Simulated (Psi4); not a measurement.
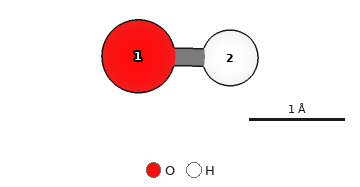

**Figure 1.** The structure (ball-and-stick view, seen on its broad side; atoms are numbered from 1 in the order of the input).

## Frequency calculation of HO (part 1 of 3)

HO, multiplicity 2, computed with wB97X-D/def2-SVP, UKS (Psi4 1.11).

The geometry was optimised with wB97X-D/def2-SVP.

### Input (ho.dat)
```
memory 1600 mb

molecule geom {
  0 2
  O
  H 1 R2

  R2 = 0.975151
  units angstrom
}

set reference uks
set t 900.0
set rotational_symmetry_number 1

frequency('wb97x-d/def2-SVP')
```

Hardware: 1 thread of Intel Xeon (Granite Rapids), 64 GiB of memory available, shared host.

Launch command:
```bash
psi4 ho.dat ho.out -n 1
```

### What the program printed
```
Psi4 1.11 release

         ----------------------------------------------------------
                                   FINDIF
         ----------------------------------------------------------

  Using finite-differences of gradients to determine vibrational frequencies and
  normal modes. Resulting frequencies are only valid at stationary points.
    Generating geometries for use with 3-point formula.
    Displacement size will be 5.00e-03.
    Number of atoms is 2.
    Number of irreps is 4.
    Number of SALCs is 3.
    Translations projected? 1. Rotations projected? 0.
    Index of SALCs per irrep:
      1 :  0
      2 :
      3 :  1
      4 :  2
    Number of SALCs per irrep:
      Irrep 1: 1
      Irrep 2: 0
      Irrep 3: 1
      Irrep 4: 1
    Number of geometries (including reference) is 5.
    Number of displacements per irrep:
      Irrep 1: 2
      Irrep 2: 0
      Irrep 3: 1
      Irrep 4: 1
 5 displacements needed ...

  //>>>>>>>>>>>>>>>>>>>>>>>>>>>>>>>>>>>//
  //    FiniteDifference Computations  //
  //<<<<<<<<<<<<<<<<<<<<<<<<<<<<<<<<<<<//

    -----------------------------------------------------------------------
                               Psi4 1.11 release

    h
    h
    h

    -----------------------------------------------------------------------

    Memory:     1.5 GiB
    Threads:    1
                ecpint, einsums, f̶o̶r̶t̶e̶, gauxc, gcp, g̶d̶m̶a̶, geometric, g̶p̶u̶_̶d̶f̶c̶c̶,
                i̶n̶t̶e̶g̶r̶a̶t̶o̶r̶x̶x̶, i̶p̶i̶, libefp, m̶d̶i̶, m̶p̶2̶d̶, m̶r̶c̶c̶, ooo,
                o̶p̶e̶n̶f̶e̶r̶m̶i̶o̶n̶p̶s̶i̶4̶, pcmsolver, p̶s̶i̶4̶f̶o̶c̶k̶c̶i̶, p̶s̶i̶x̶a̶s̶,
                p̶y̶e̶i̶n̶s̶u̶m̶s̶, r̶e̶s̶p̶, s̶i̶m̶i̶n̶t̶, s̶n̶s̶m̶p̶2̶,
                v̶2̶r̶d̶m̶_̶c̶a̶s̶s̶c̶f̶

gradient() will perform analytic gradient computation.

   => Loading Basis Set <=

    Name: DEF2-SVP
    Role: ORBITAL
    Keyword: BASIS

   => WB97X-D: Empirical Dispersion <=

    Chai and Head-Gordon Dispersion Correction

        s6 =       1.000000

         ---------------------------------------------------------
                                   SCF
                              UKS Reference
                        1 Threads,   1525 MiB Core
         ---------------------------------------------------------

  ==> Geometry <==

    Molecular point group: c2v
    Full point group: C_inf_v

    Geometry (in Bohr), charge = 0, multiplicity = 2:

       Center              X                  Y                   Z               Mass
    ------------   -----------------  -----------------  -----------------  -----------------
         O            0.000000000000     0.000000000000    -0.109228752572    15.994914619570
         H            0.000000000000     0.000000000000     1.733539568394     1.007825032230

  Running in c2v symmetry.

  Rotational constants: A = ************  B =     18.69841  C =     18.69841 [cm^-1]
  Rotational constants: A = ************  B = 560564.11947  C = 560564.11947 [MHz]
  Nuclear repulsion =    4.341294512706238

  Charge       = 0
  Multiplicity = 2
  Electrons    = 9
  Nalpha       = 5
  Nbeta        = 4

  ==> Algorithm <==

  SCF Algorithm Type is DF.
  DIIS enabled.
  MOM disabled.
  Fractional occupation disabled.
  Guess Type is SAD.
  Energy threshold   = 1.00e-08
  Density threshold  = 1.00e-08
  Integral threshold = 1.00e-12

  ==> Primary Basis <==

  Basis Set: DEF2-SVP
    Blend: DEF2-SVP
    Number of shells: 9
    Number of basis functions: 19
    Number of Cartesian functions: 20
    Spherical Harmonics?: true
    Max angular momentum: 2

  ==> DFT Potential <==

   => LibXC <=

    Version 7.1.2

   => Composite Functional: WB97X-D <=

    wB97X-D Hyb-GGA Exchange-Correlation Functional

    Deriv               =              1
    GGA                 =           TRUE
    Meta                =          FALSE

    Exchange Hybrid     =           TRUE
    MP2 Hybrid          =          FALSE

   => Exchange-Correlation Functionals <=

    1.0000   wB97X-D range-separated functional

   => Exact (HF) Exchange <=

    0.7780            HF,LR [omega = 0.2000]
    0.2220               HF

   => LibXC Density Thresholds  <==

    XC_HYB_GGA_XC_WB97X_D:  1.00E-14

   => Molecular Quadrature <=

    Radial Scheme          =       TREUTLER
    Pruning Scheme         =           NONE
    Nuclear Scheme         =       TREUTLER

    Blocking Scheme        =         OCTREE
    BS radius alpha        =              1
    Pruning alpha          =              1
    Radial Points          =             75
    Spherical Points       =            302
    Total Points           =          44035
    Total Blocks           =            392
    Max Points             =            256
    Max Functions          =             19
    Weights Tolerance      =       1.00E-15

   => Loading Basis Set <=

    Name: (DEF2-SVP AUX)
    Role: JKFIT
    Keyword: DF_BASIS_SCF

  ==> Integral Setup <==

  DFHelper Memory: AOs need 0.001 GiB; user supplied 1.094 GiB.
  SCF_SUBTYPE=INCORE selected. In-core MEM_DF algorithm will be used.
  Using in-core AOs.

  ==> MemDFJK: Density-Fitted J/K Matrices <==

    J tasked:                   Yes
    K tasked:                   Yes
    wK tasked:                  Yes
    Omega:                2.000E-01
    Memory [MiB]:              1119
    Algorithm:                 Core
    Schwarz Cutoff:           1E-12
    Mask sparsity (%):       0.0000
    Fitting Condition:        1E-10

   => Auxiliary Basis Set <=

  Basis Set: (DEF2-SVP AUX)
    Blend: DEF2-UNIVERSAL-JKFIT
    Number of shells: 31
    Number of basis functions: 95
    Number of Cartesian functions: 113
    Spherical Harmonics?: true
    Max angular momentum: 4

  Cached 100.0% of DFT collocation blocks in 0.024 [GiB].

  Minimum eigenvalue in the overlap matrix is 5.5246781408E-02.
  Reciprocal condition number of the overlap matrix is 1.8115902064E-02.
    Using symmetric orthogonalization.

  ==> Pre-Iterations <==

  SCF Guess: Superposition of Atomic Densities via on-the-fly atomic UHF (no occupation information).

   -------------------------
    Irrep   Nso     Nmo
   -------------------------
     A1        10      10
     A2         1       1
     B1         4       4
     B2         4       4
   -------------------------
    Total      19      19
   -------------------------

  ==> Iterations <==

                           Total Energy        Delta E     RMS |[F,P]|

   @DF-UKS iter SAD:   -75.13737598108271   -7.51374e+01   0.00000e+00
   @DF-UKS iter   1:   -75.60804608445058   -4.70670e-01   2.46483e-02 ADIIS/DIIS
   @DF-UKS iter   2:   -75.62440970386984   -1.63636e-02   1.93617e-02 ADIIS/DIIS
   @DF-UKS iter   3:   -75.64292066302863   -1.85110e-02   1.52533e-03 ADIIS/DIIS
   @DF-UKS iter   4:   -75.64308121229537   -1.60549e-04   2.83827e-04 ADIIS/DIIS
   @DF-UKS iter   5:   -75.64309027011660   -9.05782e-06   7.94171e-05 DIIS
   @DF-UKS iter   6:   -75.64309150851369   -1.23840e-06   1.60298e-05 DIIS
   @DF-UKS iter   7:   -75.64309157190775   -6.33941e-08   2.89104e-06 DIIS
   @DF-UKS iter   8:   -75.64309157402825   -2.12050e-09   3.34321e-07 DIIS
   @DF-UKS iter   9:   -75.64309157404716   -1.89146e-11   3.84759e-08 DIIS
   @DF-UKS iter  10:   -75.64309157404740   -2.41585e-13   4.63918e-09 DIIS
  Energy and wave function converged.

  ==> Post-Iterations <==

   Electrons on quadrature grid:
      Nalpha   =    5.0000000248 ; deviation = 2.476e-08
      Nbeta    =    4.0000000306 ; deviation = 3.061e-08
      Ntotal   =    9.0000000554 ; deviation = 5.537e-08

   @Spin Contamination Metric:   2.084174918E-03
   @S^2 Expected:                7.500000000E-01
   @S^2 Observed:                7.520841749E-01
   @S   Expected:                5.000000000E-01
   @S   Observed:                5.000000000E-01

    Orbital Energies [Eh]
    ---------------------

    Alpha Occupied:

       1A1   -19.313421     2A1    -1.090986     3A1    -0.552709
       1B1    -0.491090     1B2    -0.419287

    Alpha Virtual:

       4A1     0.141723     5A1     0.649004     2B1     0.946992
       6A1     0.967867     2B2     0.988617     7A1     1.117586
       3B1     1.473631     3B2     1.492030     8A1     2.236330
       1A2     2.651601     9A1     2.653250     4B1     2.974249
       4B2     3.026716    10A1     3.726584

    Beta Occupied:

       1A1   -19.291473     2A1    -1.015862     3A1    -0.522782
       1B2    -0.389754

    Beta Virtual:

       1B1    -0.062101     4A1     0.150043     5A1     0.656840
       6A1     0.991148     2B2     1.005133     2B1     1.047725
       7A1     1.139926     3B2     1.491813     3B1     1.491881
       8A1     2.256497     1A2     2.738473     9A1     2.747778
       4B2     3.042925     4B1     3.052637    10A1     3.757627

    Final Occupation by Irrep:
             A1    A2    B1    B2
    DOCC [     3,    0,    0,    1 ]
    SOCC [     0,    0,    1,    0 ]
    NA   [     3,    0,    1,    1 ]
    NB   [     3,    0,    0,    1 ]

  @DF-UKS Final Energy:   -75.64309157404740

   => Energetics <=

    Nuclear Repulsion Energy =              4.3412945127062379
    One-Electron Energy =                -112.6433433904432491
    Two-Electron Energy =                  38.8734337757224466
    DFT Exchange-Correlation Energy =      -6.2144758477068756
    Empirical Dispersion Energy =          -0.0000006243259634
    VV10 Nonlocal Energy =                  0.0000000000000000
    Total Energy =                        -75.6430915740474035

  UHF NO Occupations:
  HONO-2 :    2 A1 1.9997331
  HONO-1 :    3 A1 1.9993321
  HONO-0 :    1 B1 1.0000000
  LUNO+0 :    4 A1 0.0006679
  LUNO+1 :    5 A1 0.0002669
  LUNO+2 :    2 B2 0.0001075
  LUNO+3 :    6 A1 0.0000000

Computation Completed

Properties will be evaluated at   0.000000,   0.000000,   0.000000 [a0]

Properties computed using the SCF density matrix

 Multipole Moments:

 ------------------------------------------------------------------------------------
     Multipole            Electronic (a.u.)      Nuclear  (a.u.)        Total (a.u.)
 ------------------------------------------------------------------------------------

 L = 1.  Multiply by 2.5417464519 to convert [e a0] to [Debye]
 Dipole X            :          0.0000000            0.0000000            0.0000000
 Dipole Y            :          0.0000000            0.0000000            0.0000000
 Dipole Z            :         -0.1697413            0.8597095            0.6899682
 Magnitude           :                                                    0.6899682

 ------------------------------------------------------------------------------------

	total time  =          0 seconds =       0.00 minutes

         ------------------------------------------------------------
                                   SCF GRAD
         ------------------------------------------------------------

  ==> Geometry <==

    Molecular point group: c2v
    Full point group: C_inf_v

    Geometry (in Bohr), charge = 0, multiplicity = 2:

       Center              X                  Y                   Z               Mass
    ------------   -----------------  -----------------  -----------------  -----------------
         O            0.000000000000     0.000000000000    -0.109228752572    15.994914619570
         H            0.000000000000     0.000000000000     1.733539568394     1.007825032230

  Nuclear repulsion =    4.341294512706238

  ==> Basis Set <==

  Basis Set: DEF2-SVP
    Blend: DEF2-SVP
    Number of shells: 9
    Number of basis functions: 19
    Number of Cartesian functions: 20
    Spherical Harmonics?: true
    Max angular momentum: 2

  ==> DFJKGrad: Density-Fitted SCF Gradients <==

    Gradient:                    1
    J tasked:                  Yes
    K tasked:                  Yes
    wK tasked:                 Yes
    Omega:               2.000E-01
    Integrals threads:           1
    Memory [MiB]:             1144
    Schwarz Cutoff:          1E-12
    Fitting Condition:       1E-10

   => Auxiliary Basis Set <=

  Basis Set: (DEF2-SVP AUX)
    Blend: DEF2-UNIVERSAL-JKFIT
    Number of shells: 31
    Number of basis functions: 95
    Number of Cartesian functions: 113
    Spherical Harmonics?: true
    Max angular momentum: 4

   => Molecular Quadrature <=

    Radial Scheme          =       TREUTLER
    Pruning Scheme         =           NONE
    Nuclear Scheme         =       TREUTLER

    Blocking Scheme        =         OCTREE
    BS radius alpha        =              1
    Pruning alpha          =              1
    Radial Points          =             75
    Spherical Points       =            302
    Total Points           =          44035
    Total Blocks           =            392
    Max Points             =            256
    Max Functions          =             19
    Weights Tolerance      =       1.00E-15

  -Total Gradient:
     Atom            X                  Y                   Z
    ------   -----------------  -----------------  -----------------
       1        0.000000000000    -0.000000000000     0.000047984310
       2        0.000000000000     0.000000000000    -0.000041416332

	total time  =          1 seconds =       0.02 minutes

    Psi4 run time: 0:00:00.99

    -----------------------------------------------------------------------
                               Psi4 1.11 release

    h
    h
    h

    -----------------------------------------------------------------------

    Memory:     1.5 GiB
    Threads:    1
                ecpint, einsums, f̶o̶r̶t̶e̶, gauxc, gcp, g̶d̶m̶a̶, geometric, g̶p̶u̶_̶d̶f̶c̶c̶,
                i̶n̶t̶e̶g̶r̶a̶t̶o̶r̶x̶x̶, i̶p̶i̶, libefp, m̶d̶i̶, m̶p̶2̶d̶, m̶r̶c̶c̶, ooo,
                o̶p̶e̶n̶f̶e̶r̶m̶i̶o̶n̶p̶s̶i̶4̶, pcmsolver, p̶s̶i̶4̶f̶o̶c̶k̶c̶i̶, p̶s̶i̶x̶a̶s̶,
                p̶y̶e̶i̶n̶s̶u̶m̶s̶, r̶e̶s̶p̶, s̶i̶m̶i̶n̶t̶, s̶n̶s̶m̶p̶2̶,
                v̶2̶r̶d̶m̶_̶c̶a̶s̶s̶c̶f̶

gradient() will perform analytic gradient computation.

  ==> Geometry <==

    Molecular point group: c2v
    Full point group: C_inf_v

    Geometry (in Bohr), charge = 0, multiplicity = 2:

       Center              X                  Y                   Z               Mass
    ------------   -----------------  -----------------  -----------------  -----------------
         O            0.000000000000     0.000000000000    -0.109533129801    15.994914619570
         H            0.000000000000     0.000000000000     1.738370255903     1.007825032230

  Running in c2v symmetry.

  Rotational constants: A = ************  B =     18.59463  C =     18.59463 [cm^-1]
  Rotational constants: A = ************  B = 557452.98980  C = 557452.98980 [MHz]
  Nuclear repulsion =    4.329230663187785

  Charge       = 0
  Multiplicity = 2
  Electrons    = 9
  Nalpha       = 5
  Nbeta        = 4

   => Molecular Quadrature <=

    Radial Scheme          =       TREUTLER
    Pruning Scheme         =           NONE
    Nuclear Scheme         =       TREUTLER

    Blocking Scheme        =         OCTREE
    BS radius alpha        =              1
    Pruning alpha          =              1
    Radial Points          =             75
    Spherical Points       =            302
    Total Points           =          44031
    Total Blocks           =            393
    Max Points             =            256
    Max Functions          =             19
    Weights Tolerance      =       1.00E-15

   => Auxiliary Basis Set <=

  Basis Set: (DEF2-SVP AUX)
    Blend: DEF2-UNIVERSAL-JKFIT
    Number of shells: 31
    Number of basis functions: 95
    Number of Cartesian functions: 113
    Spherical Harmonics?: true
    Max angular momentum: 4
```

Run time: the Psi4 run behind this (2 atoms in its input) needed 6.6 s on one thread of Intel Xeon 6975P-C (Granite Rapids). The machine was shared with other jobs, which can slow a run.
